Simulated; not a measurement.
# Geometry relaxation, with input and output: CH$_{4}$NSSi (charge +1) (part 2 of 2)

The same run, continued: CH$_{4}$NSSi, charge +1; RKS PBE-D4/def2-SVP.

Geometry of the input (Å):
```
N  0.2523  1.0586  0.2927
C  -0.2133  -0.3243  0.4126
Si -0.3324  -2.8899  -2.1156
S  -0.2663  -1.5327  -0.7884
H  0.5757  1.2882  -0.6483
H  -0.4907  1.7292  0.5164
H  1.0365  1.2510  0.9249
H  -0.5617  -0.5802  1.4057
```

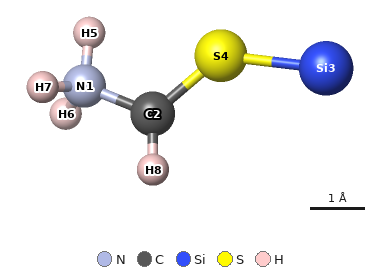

The geometry at step 12 of the log (ball-and-stick view, seen at a tilt; atoms are numbered from 1 in the order of the input).

Trajectory as extended XYZ, continued
```
8
Properties=species:S:1:pos:R:3:forces:R:3 step=4 energy=-21275.95954
N     0.2435    1.0425    0.3055    0.0168  -0.1431  -0.2125
C    -0.2375   -0.3380    0.4753   -0.0240   0.0316   0.1143
Si   -0.3314   -2.9201   -2.1523   -0.0277  -0.1658  -0.0889
S    -0.2123   -1.3927   -0.8202    0.0576   0.2814   0.1137
H     0.5493    1.1823   -0.6775    0.0291   0.1104   0.0183
H    -0.4825    1.7682    0.4929   -0.0424  -0.0298   0.0131
H     1.0638    1.2813    0.9048    0.0074  -0.0435   0.0253
H    -0.5929   -0.6236    1.4713   -0.0169  -0.0411   0.0166
8
Properties=species:S:1:pos:R:3:forces:R:3 step=5 energy=-21275.98253
N     0.2401    1.0555    0.3324   -0.0164  -0.3007  -0.2751
C    -0.2321   -0.3458    0.4283    0.0628   0.2389   0.0372
Si   -0.3978   -3.0351   -2.0308   -0.0103   0.1082   0.1630
S    -0.1374   -1.2797   -0.9629    0.0042   0.0497   0.0436
H     0.5476    1.2122   -0.6462    0.0768   0.2274  -0.0216
H    -0.4856    1.7776    0.5315   -0.1070  -0.0780   0.0242
H     1.0569    1.2882    0.9381    0.0222  -0.1153   0.0564
H    -0.5917   -0.6727    1.4096   -0.0324  -0.1302  -0.0278
8
Properties=species:S:1:pos:R:3:forces:R:3 step=6 energy=-21275.99883
N     0.2410    1.0690    0.3442   -0.0762  -0.3844  -0.1611
C    -0.2182   -0.3462    0.3642    0.1177   0.1910  -0.2118
Si   -0.4692   -3.1358   -1.8783    0.0979   0.6017   0.3368
S    -0.0722   -1.1876   -1.0927   -0.1256  -0.3567   0.0409
H     0.5636    1.2935   -0.6180    0.0346   0.1418   0.0383
H    -0.5013    1.7641    0.5767   -0.0655  -0.0654   0.0038
H     1.0427    1.2724    0.9803    0.0119  -0.0836   0.0219
H    -0.5864   -0.7294    1.3235    0.0052  -0.0444  -0.0690
8
Properties=species:S:1:pos:R:3:forces:R:3 step=7 energy=-21276.03483
N     0.2428    1.0676    0.3374   -0.0796  -0.2413  -0.0024
C    -0.2052   -0.3427    0.3168    0.0535   0.1510  -0.0285
Si   -0.4949   -3.1311   -1.7689    0.0357   0.1952   0.0903
S    -0.0565   -1.1662   -1.1366   -0.0303  -0.1841  -0.0897
H     0.5791    1.3562   -0.6035   -0.0066   0.0198   0.0463
H    -0.5174    1.7336    0.5963    0.0094   0.0069  -0.0029
H     1.0310    1.2409    0.9991    0.0027   0.0110  -0.0054
H    -0.5789   -0.7584    1.2595    0.0152   0.0415  -0.0077
8
Properties=species:S:1:pos:R:3:forces:R:3 step=8 energy=-21276.03541
N     0.2396    1.0566    0.3366    0.0067  -0.0141  -0.0255
C    -0.2107   -0.3479    0.2994    0.0522   0.1553  -0.0313
Si   -0.4984   -3.1227   -1.7303   -0.0148  -0.0736  -0.0244
S    -0.0407   -1.1566   -1.1655   -0.0309   0.0547   0.1785
H     0.5759    1.3730   -0.5950   -0.0157  -0.0411   0.0005
H    -0.5177    1.7220    0.6055   -0.0024  -0.0051   0.0260
H     1.0312    1.2243    0.9964   -0.0109  -0.0009   0.0202
H    -0.5793   -0.7488    1.2529    0.0158  -0.0752  -0.1441
8
Properties=species:S:1:pos:R:3:forces:R:3 step=9 energy=-21276.03870
N     0.2412    1.0626    0.3378   -0.0082  -0.0521  -0.0276
C    -0.2054   -0.3400    0.2947   -0.0010   0.0550   0.0421
Si   -0.5012   -3.1300   -1.7286   -0.0030  -0.0131  -0.0030
S    -0.0470   -1.1634   -1.1579    0.0089   0.0102  -0.0086
H     0.5780    1.3764   -0.5943   -0.0052  -0.0016   0.0122
H    -0.5179    1.7249    0.6095   -0.0029   0.0034   0.0008
H     1.0293    1.2282    1.0022    0.0085   0.0038   0.0018
H    -0.5769   -0.7586    1.2366    0.0029  -0.0055  -0.0177
8
Properties=species:S:1:pos:R:3:forces:R:3 step=10 energy=-21276.03883
N     0.2410    1.0617    0.3378   -0.0034  -0.0149   0.0006
C    -0.2076   -0.3385    0.2953   -0.0047   0.0161   0.0057
Si   -0.4998   -3.1294   -1.7271   -0.0002  -0.0011   0.0003
S    -0.0455   -1.1612   -1.1578    0.0039  -0.0087  -0.0109
H     0.5761    1.3751   -0.5947   -0.0017   0.0005  -0.0006
H    -0.5166    1.7254    0.6106   -0.0001   0.0031   0.0028
H     1.0310    1.2268    1.0002    0.0061   0.0055   0.0026
H    -0.5785   -0.7599    1.2357    0.0002  -0.0006  -0.0005
8
Properties=species:S:1:pos:R:3:forces:R:3 step=11 energy=-21276.03889
N     0.2408    1.0613    0.3381    0.0040   0.0074   0.0058
C    -0.2113   -0.3370    0.2937   -0.0091  -0.0044  -0.0102
Si   -0.4979   -3.1305   -1.7246    0.0007   0.0017   0.0004
S    -0.0438   -1.1608   -1.1588    0.0026  -0.0042   0.0013
H     0.5736    1.3759   -0.5948   -0.0009   0.0016  -0.0041
H    -0.5144    1.7265    0.6144    0.0010  -0.0033   0.0020
H     1.0335    1.2247    0.9983    0.0027   0.0017   0.0002
H    -0.5805   -0.7601    1.2338   -0.0009  -0.0005   0.0046
8
Properties=species:S:1:pos:R:3:forces:R:3 step=12 energy=-21276.03916
N     0.2404    1.0600    0.3389    0.0282   0.0760   0.0255
C    -0.2314   -0.3295    0.2860   -0.0251  -0.0562  -0.0534
Si   -0.4869   -3.1353   -1.7145    0.0036   0.0093   0.0003
S    -0.0350   -1.1603   -1.1615   -0.0021   0.0073   0.0371
H     0.5607    1.3810   -0.5962   -0.0020   0.0020  -0.0075
H    -0.5029    1.7317    0.6333    0.0117  -0.0315  -0.0034
H     1.0462    1.2123    0.9876   -0.0128  -0.0091  -0.0127
H    -0.5910   -0.7597    1.2264   -0.0015   0.0024   0.0142
8
Properties=species:S:1:pos:R:3:forces:R:3 step=13 energy=-21276.02313 accepted=F
N     0.2381    1.0516    0.3436    0.1864   0.6629   0.2977
C    -0.3882   -0.2725    0.2282    0.0201  -0.2491  -0.2928
Si   -0.3990   -3.1717   -1.6434    0.0333   0.1359   0.0254
S     0.0274   -1.1590   -1.1762   -0.1322   0.0901   0.3681
H     0.4629    1.4205   -0.6084   -0.0203  -0.0130   0.2330
H    -0.4143    1.7691    0.7770    0.3827  -0.5878  -0.2872
H     1.1435    1.1139    0.9044   -0.4952  -0.0831  -0.3205
H    -0.6705   -0.7520    1.1748    0.0252   0.0440  -0.0236
8
Properties=species:S:1:pos:R:3:forces:R:3 step=14 energy=-21276.03965
N     0.2394    1.0597    0.3391    0.0438   0.0892   0.0185
C    -0.2487   -0.3238    0.2799   -0.0349  -0.0532  -0.0309
Si   -0.4845   -3.1364   -1.7126    0.0128   0.0117   0.0037
S    -0.0185   -1.1651   -1.1572   -0.0133   0.0032   0.0263
H     0.5494    1.3849   -0.5979   -0.0008   0.0077  -0.0099
H    -0.4954    1.7345    0.6466    0.0110  -0.0436  -0.0037
H     1.0546    1.2038    0.9787   -0.0126  -0.0141  -0.0135
H    -0.5963   -0.7574    1.2234   -0.0061  -0.0009   0.0095
8
Properties=species:S:1:pos:R:3:forces:R:3 step=15 energy=-21276.04183
N     0.2387    1.0575    0.3397    0.0720   0.2055   0.0585
C    -0.3386   -0.2937    0.2495   -0.0103  -0.0727  -0.0431
Si   -0.4448   -3.1501   -1.6904    0.0311   0.0390   0.0142
S     0.0256   -1.1749   -1.1496   -0.0608   0.0331   0.1207
H     0.4983    1.4063   -0.6061   -0.0078   0.0119   0.0673
H    -0.4505    1.7496    0.7172    0.1101  -0.1822  -0.0633
H     1.1019    1.1526    0.9343   -0.1334  -0.0496  -0.1082
H    -0.6304   -0.7474    1.2054   -0.0009   0.0150  -0.0460
8
Properties=species:S:1:pos:R:3:forces:R:3 step=16 energy=-21276.04552
N     0.2414    1.0558    0.3373    0.0640   0.2079   0.1120
C    -0.3807   -0.2757    0.2335   -0.0081  -0.0617  -0.0864
Si   -0.3980   -3.1632   -1.6667    0.0142   0.0520   0.0132
S     0.0206   -1.1709   -1.1497   -0.0374  -0.0020   0.0967
H     0.4690    1.4296   -0.6077   -0.0116  -0.0018   0.0810
H    -0.4157    1.7491    0.7667    0.1265  -0.1961  -0.0897
H     1.1313    1.1094    0.8982   -0.1492  -0.0144  -0.1144
H    -0.6679   -0.7341    1.1883    0.0016   0.0162  -0.0124
8
Properties=species:S:1:pos:R:3:forces:R:3 step=17 energy=-21276.04713
N     0.2483    1.0630    0.3356    0.0467  -0.0515  -0.1117
C    -0.4030   -0.2560    0.1994   -0.1080  -0.0838   0.0677
Si   -0.3698   -3.1891   -1.6522   -0.0160  -0.0804  -0.0182
S     0.0543   -1.2181   -1.1223    0.0344   0.2722   0.1317
H     0.4123    1.4993   -0.5943   -0.0111   0.0060   0.0250
H    -0.3716    1.7215    0.8540    0.0291  -0.1105  -0.0585
H     1.1717    1.0734    0.8311    0.0050   0.0199   0.0119
H    -0.7422   -0.6939    1.1486    0.0199   0.0282  -0.0479
8
Properties=species:S:1:pos:R:3:forces:R:3 step=18 energy=-21276.04774
N     0.2592    1.0521    0.3258   -0.1797  -0.0182   0.0852
C    -0.4439   -0.2465    0.1900    0.1759   0.1295  -0.0967
Si   -0.3510   -3.1846   -1.6323   -0.0005   0.0063   0.0030
S     0.0694   -1.2022   -1.1140    0.0070  -0.0797  -0.0476
H     0.3957    1.5194   -0.5926   -0.0144  -0.0443  -0.0162
H    -0.3554    1.6823    0.8746    0.0296   0.1263   0.0260
H     1.1924    1.0582    0.8048    0.0018  -0.0794  -0.0145
H    -0.7665   -0.6787    1.1438   -0.0198  -0.0405   0.0608
8
Properties=species:S:1:pos:R:3:forces:R:3 step=19 energy=-21276.05159
N     0.2499    1.0545    0.3311    0.0162  -0.0075  -0.0159
C    -0.4376   -0.2460    0.1933    0.0027  -0.0039  -0.0072
Si   -0.3482   -3.1825   -1.6340    0.0020   0.0050   0.0029
S     0.0687   -1.1980   -1.1178   -0.0094  -0.0046   0.0021
H     0.3937    1.5035   -0.5951    0.0049   0.0104  -0.0021
H    -0.3500    1.7077    0.8723   -0.0061   0.0047   0.0084
H     1.1852    1.0464    0.8052   -0.0036   0.0080   0.0045
H    -0.7617   -0.6857    1.1451   -0.0066  -0.0121   0.0073
```

Summary

- outcome: converged
- total energy: −21276.0516 eV
- mean-field energy: −21275.8868 eV
- dispersion energy: −0.1648 eV
- SCF solution under orbital rotations: stable
- largest force (length of the vector) at the end: 0.024 eV/Å
- hardware: 2 threads of Intel Xeon @ 2.60GHz, 23 GiB of memory available, shared host
- wall time: 29 s (CPU time 52 s)
- peak memory: 0.16 GiB
